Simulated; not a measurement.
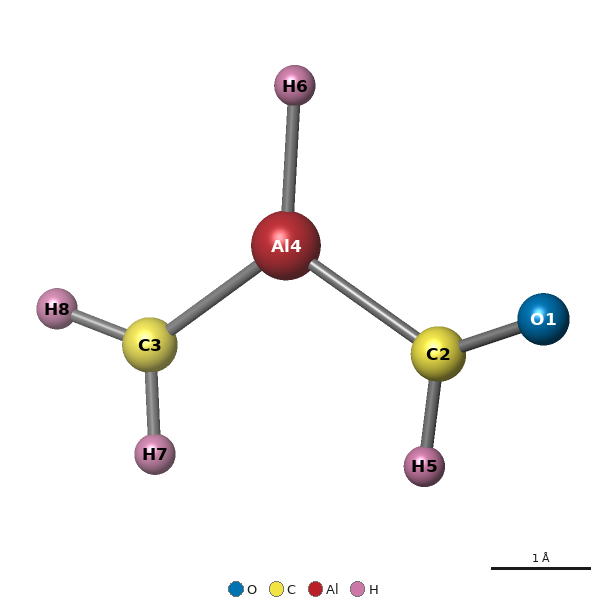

Numbered structure. Charge −1, singlet. The geometry was computed by an optimisation with PBE-D4/def2-SVPD. No frequency run is at hand to confirm it as a minimum.

**What is the geometry at Al4?**

Al4 has 3 neighbours (C2 at 2.03, C3 at 1.86, H6 at 1.63 Å); the arrangement is trigonal planar.

**How are the neighbours of atom 3 arranged?**

C3 has 3 neighbours (Al4 at 1.86, H7 at 1.11, H8 at 1.11 Å); the arrangement is trigonal planar.

**What is the geometry at C2?**

C2 has 3 neighbours (O1 at 1.24, Al4 at 2.03, H5 at 1.16 Å); the arrangement is trigonal planar.

**What is the dihedral angle O1–C2–Al4–C3?**

180° in size, that is anti.

Cost: the calculation behind this (8 atoms in its input) took 17 s of wall time on 2 threads of Arm Neoverse V2. The host was shared, so the time is rough. The program was a development build.
